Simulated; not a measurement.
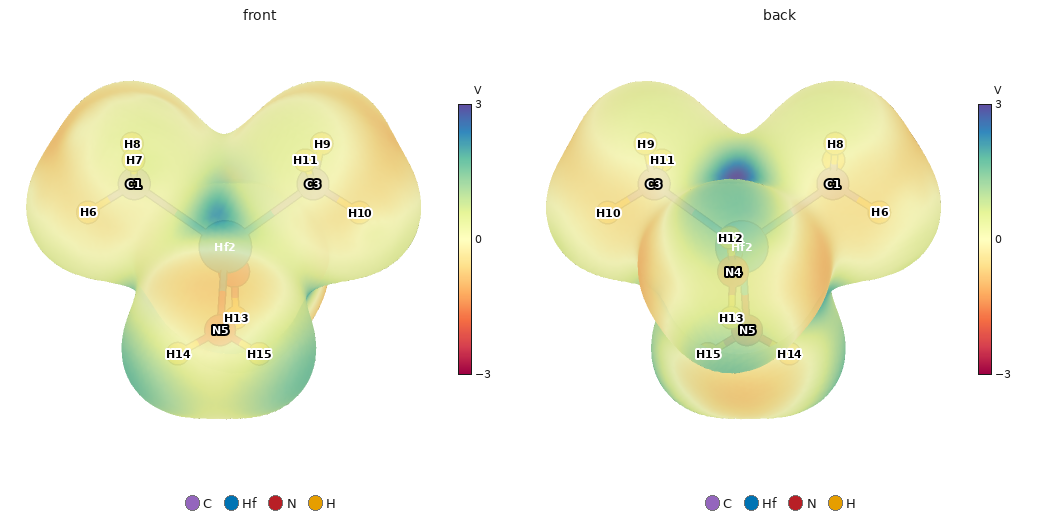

*C2H10HfN2. The electrostatic potential painted on the density surface at 0.002 e/bohr³, seen from the front and from behind; red is negative and blue positive.*

Geometry: PBE0-D4/def2-TZVP; core potentials replace the inner electrons of Hf.

Computed with RKS PBE0-D4/def2-TZVPP.

```xyz
15

C    -2.0255   -0.0873    0.5194
Hf    0.1233    0.2264   -0.0059
C     0.9242   -1.7343   -0.7166
N     1.1200    0.7351    1.6922
N     0.3349    1.6692   -1.4239
H    -2.5524    0.8514    0.7300
H    -2.5573   -0.5785   -0.3064
H    -2.1479   -0.7237    1.4044
H     0.9823   -2.4754    0.0902
H     1.9315   -1.6522   -1.1429
H     0.2764   -2.1572   -1.4961
H     1.1445    0.1568    2.5223
H     1.6606    1.5694    1.8690
H    -0.2912    2.4496   -1.5726
H     1.0549    1.7000   -2.1337
```

> Describe the electrostatic potential map.

The most negative region (about −0.9 V, or −21 kcal/mol for a unit charge) lies over N4, the most positive (about +2.2 V, or +51 kcal/mol for a unit charge) over Hf2.

Run time: the PBE0-D4/def2-TZVPP single point behind this (15 atoms in its input) took 2.8 s of wall time on 4 threads of Intel Xeon 6975P-C. The command was `dft run in.yaml --threads 4 --pin off --events-out ev --progress --plain --max-ram 11315MiB`. The host was shared with other jobs. The program was a development build.
